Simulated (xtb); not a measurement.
**Molecular dynamics of CH3FZn**

The run: molecular dynamics of CH3FZn, SMILES [CH3][Zn][F]. Method and program: GFN1-xTB (xtb 6.7.1).

The geometry was optimised with GFN1-xTB.

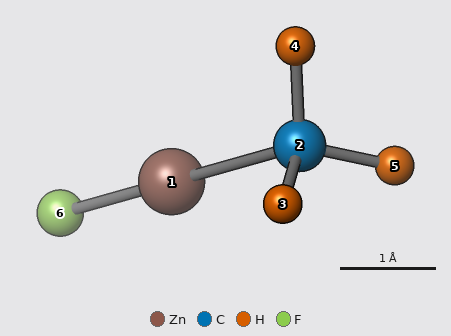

Figure 1. The input geometry (ball-and-stick view, seen at a tilt; atoms are numbered from 1 in the order of the input). Sticks mark near contacts.

## Summary

- outcome: finished
- trajectory: 10 frames kept, 180 fs
- electrons treated: 16
- potential energy (first step): −9.659677 hartree
- dispersion energy (first step): −0.001043 hartree
- basis functions (first step): 18
- hardware: 1 thread of Intel Xeon @ 2.70GHz, 189 GiB of memory available, shared host
- wall time: 0.83 s
- peak memory: 0.072 GiB

## Notes

Settings chosen away from the usual ones: method = gfn1-xtb; task = md; geo = {"prev": "A"}; x = {"md_temperature": 500, "md_time": 0.2, "time_step": 1, "md_dump": 20, "hydrogen_mass": 1, "shake": 0, "nvt": "false"}. So short a trajectory is not equilibrated.

## Input (coord)
```
$coord
     -0.012132041720      0.006084918121     -2.303727324009  zn
      0.007407726409     -0.003722760466      1.425250340454  c
     -0.840210029531      1.724677444901      2.149393391411  h
      1.935344113274     -0.133471356182      2.129815828759  h
     -1.061648136815     -1.608119137534      2.141645514300  h
     -0.028780528878      0.014550891160     -5.542415545437  f
$end
```

## File input.inp
```
$md
   temp=500
   time=0.2
   step=1
   dump=20
   hmass=1
   shake=0
   nvt=false
$end
```

Run as:
```bash
xtb --input input.inp --md --gfn 1 -c 0 -u 0 -- coord > out.txt 2> xtb.err
```

## What the program printed
```
* xtb version 6.7.1
   ID    Z sym.   atoms
    1   30 zn     1
    2    6 c      2
    3    1 h      3-5
    4    9 f      6

           -------------------------------------------------
          |                Calculation Setup                |
           -------------------------------------------------

          program call               : xtb --input input.inp --md --gfn 1 -c 0 -u 0 -- coord
          coordinate file            : coord
          omp threads                :                     1

           -------------------------------------------------
          |                 G F N 1 - x T B                 |
           -------------------------------------------------

      * Hamiltonian:
        H0-scaling (s, p, d)           1.850000    2.250000    2.000000
        zeta-weighting                 0.000000
      * Dispersion:
        s8                             2.400000
        a1                             0.630000
        a2                             5.000000
        s9                             0.000000
      * Repulsion:
        kExp                           1.500000
        rExp                           1.000000
      * Coulomb:
        alpha                          2.000000
        third order                    atomic
        anisotropic                    false
      * Halogen bond correction:
        rad-scale                      1.300000
        damping                        0.440000

          ...................................................
          :                      SETUP                      :
          :.................................................:
          :  # basis functions                  18          :
          :  # atomic orbitals                  18          :
          :  # shells                           12          :
          :  # electrons                        16          :
          :  # halogen bonds                     0          :
          :  max. iterations                   250          :
          :  Hamiltonian                  GFN1-xTB          :
          :  restarted?                      false          :
          :  GBSA solvation                  false          :
          :  PC potential                    false          :
          :  electronic temp.          300.0000000     K    :
          :  accuracy                    1.0000000          :
          :  -> integral cutoff          0.2500000E+02      :
          :  -> integral neglect         0.1000000E-07      :
          :  -> SCF convergence          0.1000000E-05 Eh   :
          :  -> wf. convergence          0.2000000E-04 e    :
          :  Broyden damping             0.4000000          :
          :  net charge                          0          :
          :  unpaired electrons                  0          :
          ...................................................

 iter      E             dE          RMSdq      gap      omega  full diag
   1     -9.6983801 -0.969838E+01  0.670E+00    4.87       0.0  T
   2     -9.7167929 -0.184129E-01  0.453E+00    4.54       1.0  T
   3     -9.7136973  0.309562E-02  0.826E-01    4.63       1.0  T
   4     -9.7183651 -0.466775E-02  0.182E-01    4.58       1.0  T
   5     -9.7184307 -0.656587E-04  0.380E-02    4.58       1.1  T
   6     -9.7184319 -0.113619E-05  0.773E-04    4.58      52.8  T
   7     -9.7184319 -0.116811E-08  0.120E-04    4.58     340.2  T
   8     -9.7184319 -0.104734E-10  0.897E-05    4.58     455.0  T

   *** convergence criteria satisfied after 8 iterations ***

         #    Occupation            Energy/Eh            Energy/eV
      -------------------------------------------------------------
         1        2.0000           -0.7227188             -19.6662
         2        2.0000           -0.6303502             -17.1527
         3        2.0000           -0.5276381             -14.3578
         4        2.0000           -0.5276370             -14.3577
         5        2.0000           -0.4831262             -13.1465
         6        2.0000           -0.4408972             -11.9974
         7        2.0000           -0.4408971             -11.9974
         8        2.0000           -0.4251059             -11.5677 (HOMO)
         9                         -0.2568451              -6.9891 (LUMO)
        10                         -0.1725670              -4.6958
        11                         -0.1725667              -4.6958
        12                         -0.1368109              -3.7228
        13                         -0.0393909              -1.0719
       ...                                ...                  ...
        18                          0.5170704              14.0702
      -------------------------------------------------------------
                  HL-Gap            0.1682609 Eh            4.5786 eV
             Fermi-level           -0.3409755 Eh           -9.2784 eV

 SCC (total)                   0 d,  0 h,  0 min,  0.005 sec
 SCC setup                      ...        0 min,  0.000 sec (  2.999%)
 Dispersion                     ...        0 min,  0.000 sec (  0.832%)
 classical contributions        ...        0 min,  0.000 sec (  0.350%)
 integral evaluation            ...        0 min,  0.001 sec ( 23.412%)
 iterations                     ...        0 min,  0.001 sec ( 27.286%)
 molecular gradient             ...        0 min,  0.002 sec ( 41.830%)
 printout                       ...        0 min,  0.000 sec (  3.090%)

         :::::::::::::::::::::::::::::::::::::::::::::::::::::
         ::                     SUMMARY                     ::
         :::::::::::::::::::::::::::::::::::::::::::::::::::::
         :: total energy              -9.659677446837 Eh    ::
         :: gradient norm              0.000075405290 Eh/a0 ::
         :: HOMO-LUMO gap              4.578611600324 eV    ::
         ::.................................................::
         :: SCC energy                -9.718431865958 Eh    ::
         :: -> electrostatic           0.054872436669 Eh    ::
         :: repulsion energy           0.059797336122 Eh    ::
         :: dispersion energy         -0.001042917001 Eh    ::
         :: halogen bond corr.         0.000000000000 Eh    ::
         :: add. restraining           0.000000000000 Eh    ::
         :: total charge               0.000000000000 e     ::
         :::::::::::::::::::::::::::::::::::::::::::::::::::::

           -------------------------------------------------
          |                Property Printout                |
           -------------------------------------------------

    * Orbital Energies and Occupations

         #    Occupation            Energy/Eh            Energy/eV
      -------------------------------------------------------------
         1        2.0000           -0.7227188             -19.6662
         2        2.0000           -0.6303502             -17.1527
         3        2.0000           -0.5276381             -14.3578
         4        2.0000           -0.5276370             -14.3577
         5        2.0000           -0.4831262             -13.1465
         6        2.0000           -0.4408972             -11.9974
         7        2.0000           -0.4408971             -11.9974
         8        2.0000           -0.4251059             -11.5677 (HOMO)
         9                         -0.2568451              -6.9891 (LUMO)
        10                         -0.1725670              -4.6958
        11                         -0.1725667              -4.6958
        12                         -0.1368109              -3.7228
        13                         -0.0393909              -1.0719
        14                         -0.0393889              -1.0718
        15                          0.2523003               6.8654
        16                          0.2523094               6.8657
        17                          0.2784131               7.5760
        18                          0.5170704              14.0702
      -------------------------------------------------------------
                  HL-Gap            0.1682609 Eh            4.5786 eV
             Fermi-level           -0.3409755 Eh           -9.2784 eV

  Mulliken/CM5 charges         n(s)   n(p)   n(d)
     1zn    0.54261  0.66128   0.998  0.460  0.000
     2c    -0.20392 -0.38987   1.030  3.174  0.000
     3h     0.04935  0.09777   0.951  0.000  0.000
     4h     0.04936  0.09777   0.951  0.000  0.000
     5h     0.04935  0.09777   0.951  0.000  0.000
     6f    -0.48675 -0.56471   1.834  5.653  0.000

Wiberg/Mayer (AO) data.
largest (>0.10) Wiberg bond orders for each atom

 ---------------------------------------------------------------------------
     #   Z sym  total        # sym  WBO       # sym  WBO       # sym  WBO
 ---------------------------------------------------------------------------
     1  30 zn   1.830 --     2 c    0.946     6 f    0.776
     2   6 c    3.972 --     3 h    0.960     5 h    0.960     4 h    0.960
                             1 zn   0.946     6 f    0.145
     3   1 h    1.001 --     2 c    0.960
     4   1 h    1.001 --     2 c    0.960
     5   1 h    1.001 --     2 c    0.960
     6   9 f    0.927 --     1 zn   0.776     2 c    0.145
 ---------------------------------------------------------------------------

Topologies differ in total number of bonds
Writing topology from bond orders to xtbtopo.mol

 dipole moment from electron density (au)
     X       Y       Z
   0.0077  -0.0040   1.4992  total (Debye):    3.811

           -------------------------------------------------
          | TOTAL ENERGY               -9.659677446837 Eh   |
          | GRADIENT NORM               0.000075405290 Eh/α |
          | HOMO-LUMO GAP               4.578611600324 eV   |
           -------------------------------------------------
           -------------------------------------------------
          |               Molecular Dynamics                |
           -------------------------------------------------
 trajectories on xtb.trj or xtb.trj.<n>

 MD time /ps        :    0.20
 dt /fs             :    1.00
 SCC accuracy       :    2.00
 temperature /K     :  500.00
 max steps          :   200
 block length (av.) :  5000
 dumpstep(trj) /fs  :   20.00    20
 dumpstep(coords)/fs: 1000.00  1000
 H atoms mass (amu) :     1
 # deg. of freedom  :    18
 SHAKE off
         time (ps)    <Epot>      Ekin   <T>   T     Etot       error
      0    0.00      0.00000   0.0713    0.    0.    -9.58842   -0.0000
 average properties
 Epot               :  -9.5777533940141080
 Epot (accurate SCC):  -9.6237088051426483
 Ekin               :   3.1495170569418356E-002
 Etot               :  -9.5462582234446902
 T                  :   1105.0441824335803
 normal exit of md()

------------------------------------------------------------------------
------------------------------------------------------------------------
 total:
 *  cpu-time:     0 d,  0 h,  0 min,  0.785 sec
 * ratio c/w:     0.994 speedup
 SCF:
 *  cpu-time:     0 d,  0 h,  0 min,  0.005 sec
 * ratio c/w:     0.988 speedup
 MD:
 *  cpu-time:     0 d,  0 h,  0 min,  0.772 sec
 * ratio c/w:     0.995 speedup
```

## Standard error
```
normal termination of xtb
```

## Trajectory as extended XYZ (Å, eV, eV/Å), 10 frames, from step=0 to step=9
```
6
Properties=species:S:1:pos:R:3 step=0 time_fs=0.0 energy=-262.85321
Zn   -0.0064    0.0032   -1.2191
C     0.0039   -0.0020    0.7542
H    -0.4446    0.9127    1.1374
H     1.0241   -0.0706    1.1271
H    -0.5618   -0.8510    1.1333
F    -0.0152    0.0077   -2.9329
6
Properties=species:S:1:pos:R:3 step=1 time_fs=20.0 energy=-261.69496
Zn   -0.1000    0.0082   -1.2385
C     0.1286   -0.0152    0.7564
H    -0.1823    0.8243    1.1518
H     1.2408   -0.1529    0.2149
H    -0.0692   -0.8591    1.3034
F     0.1794   -0.0129   -2.8370
6
Properties=species:S:1:pos:R:3 step=2 time_fs=40.0 energy=-262.01951
Zn   -0.2269    0.0106   -1.2038
C     0.4503   -0.0055    0.6195
H    -0.1691    0.8273    1.1437
H     1.3386   -0.2438    1.2460
H    -0.1112   -0.8023    1.0835
F     0.4090   -0.0255   -2.9124
6
Properties=species:S:1:pos:R:3 step=3 time_fs=60.0 energy=-261.90233
Zn   -0.3062    0.0153   -1.2091
C     0.5391   -0.0219    0.6608
H     0.4024    0.9109    1.5038
H     1.4330   -0.0725    0.2085
H     0.2268   -0.9605    1.2596
F     0.5730   -0.0363   -2.8937
6
Properties=species:S:1:pos:R:3 step=4 time_fs=80.0 energy=-262.22070
Zn   -0.3452    0.0235   -1.2295
C     0.6277   -0.0700    0.5466
H     0.3809    1.0443    0.9113
H     1.5394    0.0014   -0.0040
H     0.5027   -0.9995    1.2173
F     0.6321   -0.0431   -2.7067
6
Properties=species:S:1:pos:R:3 step=5 time_fs=100.0 energy=-261.32397
Zn   -0.3682    0.0194   -1.2447
C     0.6882   -0.0116    0.3239
H     0.6732    0.7821    0.8577
H     1.8640   -0.1613    0.4565
H     0.3333   -1.0309    0.6703
F     0.6496   -0.0418   -2.5063
6
Properties=species:S:1:pos:R:3 step=6 time_fs=120.0 energy=-262.12072
Zn   -0.4135    0.0265   -1.2454
C     0.7143   -0.0588    0.4525
H     0.8243    0.8993    0.9419
H     1.5817   -0.0138   -0.4235
H     0.8964   -0.9636    1.0311
F     0.7662   -0.0538   -2.5623
6
Properties=species:S:1:pos:R:3 step=7 time_fs=140.0 energy=-261.87038
Zn   -0.4386    0.0277   -1.2166
C     0.8089   -0.0566    0.4188
H     0.3967    0.8537    1.0928
H     1.6796   -0.0879   -0.2202
H     0.4198   -0.8201    0.9829
F     0.8351   -0.0608   -2.6560
6
Properties=species:S:1:pos:R:3 step=8 time_fs=160.0 energy=-261.64140
Zn   -0.4035    0.0245   -1.2094
C     0.7244   -0.0232    0.3279
H     0.3701    0.7265    1.2640
H     1.7101   -0.1714    0.2722
H     0.3732   -0.8393    0.9940
F     0.7702   -0.0587   -2.6588
6
Properties=species:S:1:pos:R:3 step=9 time_fs=180.0 energy=-262.08217
Zn   -0.3283    0.0244   -1.2537
C     0.5792   -0.0423    0.5401
H     0.5665    0.9548    1.1277
H     1.3200   -0.0416   -0.2390
H     0.6821   -1.0781    1.0330
F     0.5972   -0.0527   -2.6087
```

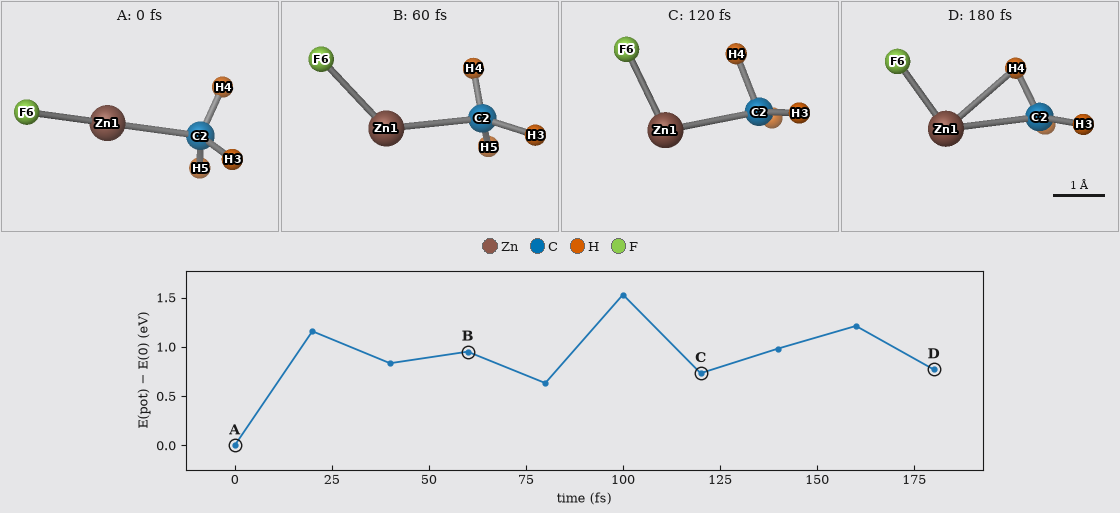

Figure 2. Frames of the molecular dynamics (ball-and-stick, seen at a tilt) above the curves, on which the letters mark them. The trajectory kept here has 10 frames over 180 fs. The potential energy ends 0.771 eV above its first value. After an unweighted best fit of the last frame on the first, the root-mean-square displacement is 0.63 Å.
